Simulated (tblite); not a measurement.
## C$_{6}$H$_{10}$N$_{2}$Si: geometry relaxation (part 1 of 4)

System: C$_{6}$H$_{10}$N$_{2}$Si, SMILES CCc1ccc([SiH3])nn1.
Method: GFN2-xTB geometry optimisation, gas phase (tblite 0.8.0).

It belongs to a series of runs on one base structure; here: constitutional isomer.

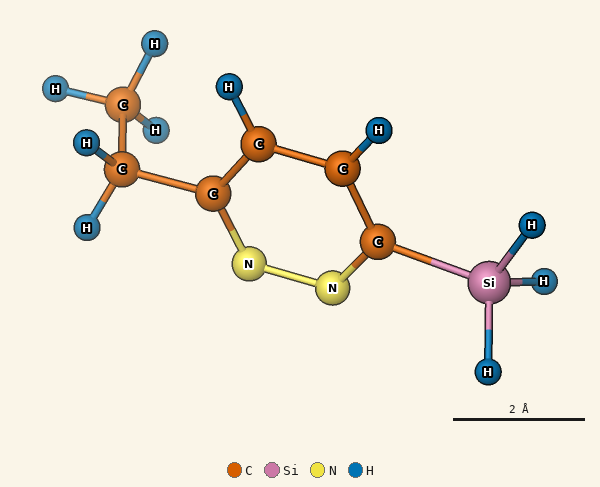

Figure 1. The structure as given in the input (ball-and-stick view, seen at a tilt).

Input file
```
{"job": {"kind": "relax", "xc": "GFN2-xTB", "basis": "xTB"}, "charge": 0, "multiplicity": 1}
C     -3.069300     0.460400    -0.343900
C     -2.272000    -0.800500    -0.138100
C     -0.790900    -0.513000     0.003200
C     -0.232900    -0.172000     1.212200
C      1.127700     0.102200     1.280000
C      1.864200     0.049600     0.095600
Si     3.682500     0.403600     0.006500
N      1.288500    -0.264900    -1.073100
N     -0.053400    -0.550800    -1.125700
H     -2.762500     0.988000    -1.244800
H     -4.143100     0.218900    -0.449200
H     -2.972700     1.149700     0.502700
H     -2.430500    -1.484300    -0.963400
H     -2.616700    -1.331800     0.763500
H     -0.837500    -0.131800     2.124500
H      1.585900     0.363400     2.234600
H      4.453800    -0.777700    -0.459300
H      3.978600     1.559100    -0.867200
H      4.190300     0.740800     1.375500
```

The first line tells a small driver script what to run in tblite; the rest is the geometry in Å.

Command:
```bash
OMP_NUM_THREADS=1 python <driver script> task.json out
```

What the program printed
```
step      E/eV     max force
  0    -693.10081    2.737
  1    -693.30062    0.847
  2    -693.31839    0.306
  3    -693.32542    0.196
  4    -693.33002    0.156
  5    -693.33362    0.172
  6    -693.33675    0.118
  7    -693.33956    0.141
  8    -693.34192    0.128
  9    -693.34384    0.120
 10    -693.34530    0.099
 11    -693.34649    0.071
 12    -693.34756    0.090
 13    -693.34852    0.087
 14    -693.34923    0.062
 15    -693.34970    0.052
 16    -693.35008    0.047
 17    -693.35046    0.045
 18    -693.35081    0.045
 19    -693.35110    0.048
 20    -693.35137    0.048
 21    -693.35167    0.058
 22    -693.35202    0.054
 23    -693.35237    0.040
 24    -693.35268    0.042
 25    -693.35295    0.042
 26    -693.35320    0.044
 27    -693.35343    0.034
 28    -693.35363    0.034
 29    -693.35377    0.028
 30    -693.35389    0.033
 31    -693.35398    0.026
 32    -693.35405    0.022
 33    -693.35412    0.024
 34    -693.35418    0.020
 35    -693.35424    0.017
 36    -693.35429    0.021
 37    -693.35435    0.020
 38    -693.35442    0.016
 39    -693.35447    0.013
 40    -693.35450    0.012
 41    -693.35452    0.013
 42    -693.35454    0.010
 43    -693.35456    0.010
 44    -693.35457    0.009
```

Trajectory as extended XYZ (Å, eV, eV/Å), 43 of the 45 frames kept, from step=0 to step=44
```
19
Properties=species:S:1:pos:R:3:forces:R:3 step=0 energy=-693.10081
C    -3.0693    0.4604   -0.3439   -0.8570   0.5610   0.0300
C    -2.2720   -0.8005   -0.1381    0.5860  -0.6230   0.4560
C    -0.7909   -0.5130    0.0032    0.1220  -0.1460  -2.0410
C    -0.2329   -0.1720    1.2122    0.6450   0.2920   1.3810
C     1.1277    0.1022    1.2800   -0.6600  -0.0220   0.2150
C     1.8642    0.0496    0.0956   -0.9960  -0.3690  -0.8650
Si    3.6825    0.4036    0.0065    1.5650   0.2130   0.0220
N     1.2885   -0.2649   -1.0731   -2.5490  -0.3540   0.9330
N    -0.0534   -0.5508   -1.1257    2.0190   0.5670   1.2250
H    -2.7625    0.9880   -1.2448    0.0880  -0.0730   0.0150
H    -4.1431    0.2189   -0.4492    0.4840   0.0780   0.0520
H    -2.9727    1.1497    0.5027    0.0590  -0.1670  -0.1360
H    -2.4305   -1.4843   -0.9634    0.0900  -0.0160  -0.3510
H    -2.6167   -1.3318    0.7635    0.1030   0.2550  -0.0570
H    -0.8375   -0.1318    2.1245    0.1350  -0.0360  -0.3800
H     1.5859    0.3634    2.2346   -0.0270  -0.0790  -0.3730
H     4.4538   -0.7777   -0.4593   -0.3280   0.2720   0.0990
H     3.9786    1.5591   -0.8672   -0.1870  -0.2390   0.1450
H     4.1903    0.7408    1.3755   -0.2890  -0.1150  -0.3690
19
Properties=species:S:1:pos:R:3:forces:R:3 step=1 energy=-693.30062
C    -3.0815    0.4685   -0.3434    0.0190  -0.0020   0.0200
C    -2.2636   -0.8094   -0.1315    0.2010  -0.0540  -0.2340
C    -0.7892   -0.5151   -0.0260    0.3990   0.3030   0.6830
C    -0.2236   -0.1678    1.2320   -0.4270  -0.2410  -0.5930
C     1.1183    0.1019    1.2831    0.1020   0.0770   0.0060
C     1.8500    0.0444    0.0833   -0.0860  -0.0160   0.0650
Si    3.7048    0.4067    0.0069    0.4250   0.0330   0.0170
N     1.2521   -0.2699   -1.0598   -0.2290   0.0170   0.3380
N    -0.0245   -0.5427   -1.1082   -0.1820  -0.0570   0.0620
H    -2.7612    0.9870   -1.2446    0.0470  -0.0530   0.0190
H    -4.1362    0.2200   -0.4485    0.0400  -0.0070   0.0160
H    -2.9719    1.1473    0.5008    0.0330  -0.0260   0.0010
H    -2.4292   -1.4845   -0.9684    0.0540   0.0220  -0.2110
H    -2.6152   -1.3282    0.7626    0.1270   0.1240   0.1320
H    -0.8356   -0.1323    2.1191   -0.1110  -0.0170   0.0400
H     1.5855    0.3623    2.2293    0.0630  -0.0370  -0.2440
H     4.4491   -0.7738   -0.4579   -0.1700   0.1010   0.0300
H     3.9759    1.5557   -0.8651   -0.1110  -0.0980   0.0440
H     4.1862    0.7392    1.3702   -0.1950  -0.0680  -0.1920
19
Properties=species:S:1:pos:R:3:forces:R:3 step=2 energy=-693.31839
C    -3.0821    0.4690   -0.3431    0.1210  -0.0760  -0.0060
C    -2.2602   -0.8108   -0.1343    0.1490   0.0340  -0.0850
C    -0.7835   -0.5110   -0.0186   -0.1060   0.0750   0.1880
C    -0.2289   -0.1708    1.2251   -0.0110  -0.0180   0.0560
C     1.1190    0.1029    1.2834   -0.0980   0.0000  -0.1360
C     1.8477    0.0438    0.0833    0.1230   0.0700   0.2710
Si    3.7123    0.4074    0.0071    0.1230   0.0020  -0.0080
N     1.2463   -0.2701   -1.0541   -0.0810  -0.0130   0.0450
N    -0.0250   -0.5429   -1.1061   -0.1920  -0.0420   0.0620
H    -2.7605    0.9862   -1.2443    0.0390  -0.0380   0.0130
H    -4.1351    0.2200   -0.4482    0.0020  -0.0200   0.0130
H    -2.9714    1.1468    0.5007    0.0350  -0.0150   0.0200
H    -2.4283   -1.4842   -0.9717    0.0870   0.0240  -0.1910
H    -2.6134   -1.3262    0.7644    0.1440   0.1290   0.0480
H    -0.8370   -0.1325    2.1193   -0.0730  -0.0300  -0.0580
H     1.5864    0.3617    2.2255    0.0780  -0.0150  -0.1390
H     4.4464   -0.7721   -0.4574   -0.1080   0.0230  -0.0010
H     3.9742    1.5541   -0.8644   -0.0860  -0.0470   0.0070
H     4.1832    0.7381    1.3672   -0.1490  -0.0430  -0.0990
19
Properties=species:S:1:pos:R:3:forces:R:3 step=3 energy=-693.32542
C    -3.0803    0.4679   -0.3431    0.0820  -0.0590  -0.0040
C    -2.2564   -0.8107   -0.1365    0.0140  -0.0040  -0.0140
C    -0.7839   -0.5085   -0.0137   -0.1680  -0.0070  -0.0290
C    -0.2304   -0.1719    1.2247    0.0160   0.0350   0.1920
C     1.1173    0.1032    1.2811   -0.0280   0.0260   0.0170
C     1.8491    0.0448    0.0880    0.0670   0.0230   0.0150
Si    3.7171    0.4077    0.0070   -0.0510  -0.0090  -0.0240
N     1.2425   -0.2704   -1.0515    0.0100   0.0000   0.0760
N    -0.0280   -0.5436   -1.1040   -0.0650   0.0060   0.0990
H    -2.7595    0.9852   -1.2440    0.0410  -0.0250   0.0000
H    -4.1346    0.2196   -0.4479    0.0370  -0.0220   0.0150
H    -2.9706    1.1463    0.5010    0.0400  -0.0280   0.0100
H    -2.4265   -1.4837   -0.9762    0.1150   0.0530  -0.1270
H    -2.6102   -1.3232    0.7658    0.1430   0.1180  -0.0110
H    -0.8386   -0.1332    2.1181   -0.0680  -0.0280  -0.0350
H     1.5880    0.3613    2.2218    0.0530  -0.0140  -0.1140
H     4.4436   -0.7712   -0.4572   -0.0620  -0.0370  -0.0260
H     3.9721    1.5527   -0.8640   -0.0700  -0.0080  -0.0220
H     4.1796    0.7370    1.3644   -0.1050  -0.0220  -0.0180
19
Properties=species:S:1:pos:R:3:forces:R:3 step=4 energy=-693.33002
C    -3.0779    0.4663   -0.3432    0.0240  -0.0150  -0.0060
C    -2.2537   -0.8111   -0.1384   -0.0730  -0.0190  -0.0070
C    -0.7864   -0.5067   -0.0105   -0.0760  -0.0230  -0.0660
C    -0.2319   -0.1723    1.2271    0.0670   0.0540   0.1230
C     1.1161    0.1041    1.2805   -0.0410   0.0090   0.0220
C     1.8507    0.0456    0.0903   -0.0190   0.0020  -0.0490
Si    3.7196    0.4077    0.0065   -0.1490  -0.0190  -0.0420
N     1.2399   -0.2706   -1.0474    0.0480  -0.0080   0.0180
N    -0.0309   -0.5438   -1.1005    0.0170   0.0330   0.0950
H    -2.7581    0.9841   -1.2438    0.0420  -0.0170  -0.0070
H    -4.1334    0.2190   -0.4473    0.0620  -0.0220   0.0150
H    -2.9692    1.1454    0.5013    0.0460  -0.0410  -0.0020
H    -2.4230   -1.4822   -0.9816    0.1230   0.0670  -0.0640
H    -2.6053   -1.3189    0.7665    0.1070   0.0680  -0.0190
H    -0.8412   -0.1341    2.1169   -0.0900  -0.0210   0.0440
H     1.5901    0.3606    2.2169    0.0690   0.0090  -0.0140
H     4.4405   -0.7712   -0.4576   -0.0310  -0.0740  -0.0410
H     3.9693    1.5516   -0.8641   -0.0560   0.0210  -0.0440
H     4.1750    0.7358    1.3622   -0.0710  -0.0040   0.0450
19
Properties=species:S:1:pos:R:3:forces:R:3 step=5 energy=-693.33362
C    -3.0755    0.4648   -0.3433   -0.0140   0.0250  -0.0140
C    -2.2528   -0.8118   -0.1405   -0.0590   0.0060  -0.0020
C    -0.7891   -0.5053   -0.0081    0.0240  -0.0120  -0.0350
C    -0.2320   -0.1719    1.2302   -0.0280   0.0380   0.0650
C     1.1142    0.1050    1.2801    0.0280   0.0190   0.0610
C     1.8513    0.0463    0.0917   -0.0880  -0.0140  -0.0760
Si    3.7191    0.4074    0.0053   -0.1640  -0.0270  -0.0430
N     1.2385   -0.2710   -1.0438    0.0530  -0.0150  -0.0370
N    -0.0331   -0.5434   -1.0959    0.0690   0.0370   0.0330
H    -2.7560    0.9828   -1.2437    0.0400  -0.0100  -0.0110
H    -4.1311    0.2180   -0.4466    0.0540  -0.0210   0.0090
H    -2.9672    1.1438    0.5015    0.0510  -0.0430  -0.0050
H    -2.4177   -1.4797   -0.9874    0.1080   0.0550  -0.0240
H    -2.5992   -1.3141    0.7670    0.0500  -0.0010  -0.0050
H    -0.8452   -0.1353    2.1172   -0.0660  -0.0130   0.0700
H     1.5933    0.3604    2.2128    0.0640   0.0220   0.0440
H     4.4372   -0.7726   -0.4587   -0.0220  -0.0790  -0.0440
H     3.9658    1.5510   -0.8651   -0.0480   0.0320  -0.0530
H     4.1698    0.7347    1.3611   -0.0520   0.0030   0.0670
19
Properties=species:S:1:pos:R:3:forces:R:3 step=6 energy=-693.33675
C    -3.0735    0.4638   -0.3437   -0.0250   0.0450  -0.0180
C    -2.2526   -0.8119   -0.1425    0.0030   0.0260   0.0020
C    -0.7909   -0.5040   -0.0059    0.1040   0.0150   0.0190
C    -0.2334   -0.1709    1.2342   -0.0260   0.0290  -0.0070
C     1.1133    0.1062    1.2808   -0.0070   0.0060   0.0630
C     1.8503    0.0468    0.0922   -0.1090  -0.0160  -0.0430
Si    3.7159    0.4066    0.0034   -0.1110  -0.0270  -0.0300
N     1.2382   -0.2716   -1.0416    0.0210  -0.0220  -0.0780
N    -0.0342   -0.5425   -1.0915    0.0800   0.0230  -0.0420
H    -2.7534    0.9814   -1.2439    0.0340   0.0020  -0.0180
H    -4.1282    0.2167   -0.4458    0.0230  -0.0170   0.0000
H    -2.9643    1.1416    0.5016    0.0510  -0.0320  -0.0010
H    -2.4109   -1.4765   -0.9932    0.0820   0.0360   0.0080
H    -2.5928   -1.3100    0.7675   -0.0080  -0.0620   0.0030
H    -0.8500   -0.1366    2.1186   -0.0440  -0.0050   0.0890
H     1.5975    0.3605    2.2099    0.0600   0.0320   0.0880
H     4.4336   -0.7753   -0.4605   -0.0330  -0.0550  -0.0360
H     3.9617    1.5510   -0.8670   -0.0460   0.0230  -0.0470
H     4.1639    0.7337    1.3613   -0.0490   0.0000   0.0480
19
Properties=species:S:1:pos:R:3:forces:R:3 step=7 energy=-693.33956
C    -3.0718    0.4637   -0.3445   -0.0090   0.0370  -0.0160
C    -2.2520   -0.8115   -0.1443    0.0780   0.0350   0.0180
C    -0.7909   -0.5025   -0.0035    0.1340   0.0360   0.0240
C    -0.2346   -0.1693    1.2381   -0.0640   0.0130  -0.0150
C     1.1118    0.1073    1.2826    0.0210   0.0110   0.0580
C     1.8477    0.0471    0.0923   -0.0970  -0.0120   0.0090
Si    3.7108    0.4053    0.0011   -0.0290  -0.0180  -0.0090
N     1.2383   -0.2726   -1.0411    0.0040  -0.0130  -0.0750
N    -0.0339   -0.5413   -1.0884    0.0260  -0.0050  -0.0850
H    -2.7503    0.9802   -1.2444    0.0240   0.0150  -0.0230
H    -4.1253    0.2152   -0.4450   -0.0110  -0.0090  -0.0100
H    -2.9607    1.1389    0.5018    0.0440  -0.0100   0.0070
H    -2.4029   -1.4729   -0.9985    0.0540   0.0170   0.0330
H    -2.5871   -1.3073    0.7680   -0.0510  -0.0990  -0.0110
H    -0.8553   -0.1379    2.1215    0.0000   0.0020   0.0610
H     1.6026    0.3613    2.2088    0.0330   0.0290   0.0830
H     4.4295   -0.7787   -0.4629   -0.0530  -0.0180  -0.0220
H     3.9569    1.5514   -0.8696   -0.0490  -0.0020  -0.0290
H     4.1574    0.7328    1.3622   -0.0540  -0.0090   0.0040
19
Properties=species:S:1:pos:R:3:forces:R:3 step=8 energy=-693.34192
C    -3.0703    0.4641   -0.3455    0.0190   0.0110  -0.0070
C    -2.2500   -0.8104   -0.1452    0.1110   0.0260   0.0260
C    -0.7889   -0.5007   -0.0019    0.0930   0.0450   0.0330
C    -0.2367   -0.1675    1.2419   -0.0040   0.0100  -0.0240
C     1.1111    0.1085    1.2852   -0.0200   0.0040   0.0450
C     1.8438    0.0472    0.0925   -0.0380  -0.0040   0.0350
Si    3.7056    0.4039   -0.0011    0.0320  -0.0050   0.0080
N     1.2388   -0.2737   -1.0423   -0.0240   0.0010  -0.0310
N    -0.0334   -0.5404   -1.0874   -0.0060  -0.0220  -0.1000
H    -2.7472    0.9795   -1.2453    0.0110   0.0230  -0.0210
H    -4.1230    0.2137   -0.4446   -0.0240   0.0020  -0.0170
H    -2.9567    1.1365    0.5021    0.0320   0.0130   0.0090
H    -2.3951   -1.4695   -1.0023    0.0330   0.0050   0.0490
H    -2.5832   -1.3070    0.7679   -0.0650  -0.1030  -0.0390
H    -0.8596   -0.1390    2.1250    0.0260   0.0070   0.0330
H     1.6074    0.3626    2.2095    0.0040   0.0210   0.0570
H     4.4250   -0.7821   -0.4654   -0.0710   0.0160  -0.0100
H     3.9518    1.5517   -0.8724   -0.0530  -0.0300  -0.0090
H     4.1508    0.7318    1.3631   -0.0580  -0.0180  -0.0380
19
Properties=species:S:1:pos:R:3:forces:R:3 step=9 energy=-693.34384
C    -3.0688    0.4647   -0.3464    0.0400  -0.0140   0.0040
C    -2.2466   -0.8092   -0.1452    0.0880   0.0090   0.0290
C    -0.7859   -0.4987   -0.0004    0.0350   0.0320  -0.0040
C    -0.2379   -0.1656    1.2449    0.0070   0.0050   0.0010
C     1.1099    0.1096    1.2883    0.0150   0.0110   0.0120
C     1.8400    0.0471    0.0929    0.0140   0.0050   0.0550
Si    3.7015    0.4026   -0.0027    0.0490   0.0050   0.0140
N     1.2389   -0.2745   -1.0438   -0.0180   0.0180   0.0210
N    -0.0327   -0.5401   -1.0884   -0.0480  -0.0250  -0.0470
H    -2.7445    0.9795   -1.2464   -0.0010   0.0220  -0.0090
H    -4.1215    0.2125   -0.4447   -0.0090   0.0130  -0.0180
H    -2.9529    1.1349    0.5025    0.0180   0.0280   0.0020
H    -2.3880   -1.4665   -1.0042    0.0240  -0.0040   0.0500
H    -2.5813   -1.3088    0.7669   -0.0550  -0.0840  -0.0660
H    -0.8626   -0.1397    2.1285    0.0500   0.0090  -0.0120
H     1.6114    0.3640    2.2113   -0.0270   0.0080   0.0200
H     4.4201   -0.7846   -0.4676   -0.0760   0.0300  -0.0040
H     3.9467    1.5514   -0.8749   -0.0530  -0.0480   0.0050
H     4.1445    0.7307    1.3632   -0.0530  -0.0210  -0.0560
19
Properties=species:S:1:pos:R:3:forces:R:3 step=10 energy=-693.34530
C    -3.0671    0.4649   -0.3470    0.0440  -0.0230   0.0120
C    -2.2428   -0.8081   -0.1446    0.0290  -0.0080   0.0160
C    -0.7828   -0.4967    0.0002   -0.0340   0.0110   0.0010
C    -0.2386   -0.1641    1.2472    0.0580   0.0070  -0.0020
C     1.1097    0.1105    1.2910    0.0010   0.0090  -0.0020
C     1.8372    0.0470    0.0940    0.0570   0.0100   0.0320
Si    3.6992    0.4018   -0.0037    0.0250   0.0080   0.0090
N     1.2388   -0.2747   -1.0445   -0.0170   0.0250   0.0590
N    -0.0329   -0.5402   -1.0899   -0.0240  -0.0090   0.0040
H    -2.7425    0.9799   -1.2475   -0.0080   0.0140   0.0080
H    -4.1205    0.2119   -0.4450    0.0210   0.0190  -0.0140
H    -2.9497    1.1342    0.5027    0.0060   0.0320  -0.0090
H    -2.3823   -1.4644   -1.0044    0.0220  -0.0100   0.0360
H    -2.5812   -1.3119    0.7647   -0.0340  -0.0580  -0.0730
H    -0.8638   -0.1400    2.1309    0.0510   0.0110  -0.0320
H     1.6137    0.3652    2.2133   -0.0420   0.0010   0.0000
H     4.4151   -0.7860   -0.4694   -0.0670   0.0240  -0.0060
H     3.9420    1.5503   -0.8767   -0.0480  -0.0470   0.0060
H     4.1389    0.7295    1.3624   -0.0400  -0.0170  -0.0450
19
Properties=species:S:1:pos:R:3:forces:R:3 step=12 energy=-693.34756
C    -3.0626    0.4645   -0.3471    0.0120   0.0030   0.0120
C    -2.2367   -0.8073   -0.1433   -0.0710  -0.0250  -0.0160
C    -0.7798   -0.4934    0.0018   -0.0580  -0.0280   0.0160
C    -0.2372   -0.1617    1.2495    0.0420   0.0030  -0.0110
C     1.1102    0.1126    1.2946    0.0210   0.0080  -0.0160
C     1.8358    0.0475    0.0970    0.0410   0.0120  -0.0070
Si    3.6965    0.4009   -0.0048   -0.0360   0.0010  -0.0100
N     1.2378   -0.2737   -1.0422    0.0130   0.0180   0.0430
N    -0.0337   -0.5402   -1.0908    0.0280   0.0300   0.0800
H    -2.7401    0.9810   -1.2482    0.0000  -0.0050   0.0240
H    -4.1171    0.2123   -0.4462    0.0520   0.0180  -0.0010
H    -2.9448    1.1349    0.5023   -0.0030   0.0210  -0.0190
H    -2.3727   -1.4621   -1.0032    0.0170  -0.0240  -0.0230
H    -2.5827   -1.3197    0.7579   -0.0060  -0.0250  -0.0280
H    -0.8626   -0.1398    2.1327    0.0370   0.0140  -0.0310
H     1.6146    0.3671    2.2164   -0.0370   0.0010   0.0050
H     4.4041   -0.7870   -0.4726   -0.0270  -0.0190  -0.0200
H     3.9324    1.5464   -0.8793   -0.0280  -0.0070  -0.0190
H     4.1288    0.7270    1.3594    0.0020   0.0030   0.0180
19
Properties=species:S:1:pos:R:3:forces:R:3 step=13 energy=-693.34852
C    -3.0600    0.4643   -0.3468   -0.0060   0.0180   0.0060
C    -2.2353   -0.8075   -0.1431   -0.0700  -0.0270  -0.0250
C    -0.7798   -0.4924    0.0033   -0.0250  -0.0360   0.0210
C    -0.2356   -0.1606    1.2501    0.0050  -0.0020  -0.0090
C     1.1110    0.1138    1.2957    0.0250   0.0070  -0.0100
C     1.8364    0.0481    0.0986    0.0090   0.0110  -0.0090
Si    3.6948    0.4006   -0.0055   -0.0320  -0.0020  -0.0120
N     1.2375   -0.2727   -1.0398    0.0200   0.0100   0.0100
N    -0.0337   -0.5396   -1.0891    0.0320   0.0340   0.0730
H    -2.7389    0.9815   -1.2479    0.0130  -0.0070   0.0180
H    -4.1142    0.2129   -0.4468    0.0340   0.0130   0.0040
H    -2.9426    1.1358    0.5017   -0.0010   0.0150  -0.0110
H    -2.3678   -1.4618   -1.0033    0.0080  -0.0260  -0.0500
H    -2.5835   -1.3240    0.7540   -0.0070  -0.0180   0.0040
H    -0.8610   -0.1393    2.1326    0.0260   0.0170  -0.0090
H     1.6141    0.3680    2.2177   -0.0240   0.0050   0.0180
H     4.3980   -0.7879   -0.4745   -0.0090  -0.0360  -0.0260
H     3.9270    1.5442   -0.8810   -0.0180   0.0160  -0.0330
H     4.1240    0.7259    1.3582    0.0210   0.0100   0.0410
```

Run time: the GFN2-xTB geometry optimisation behind this (19 atoms in its input) took 0.58 s of wall time on one thread of Arm Neoverse N1, with a peak memory of 0.18 GiB. The host was shared with other jobs.
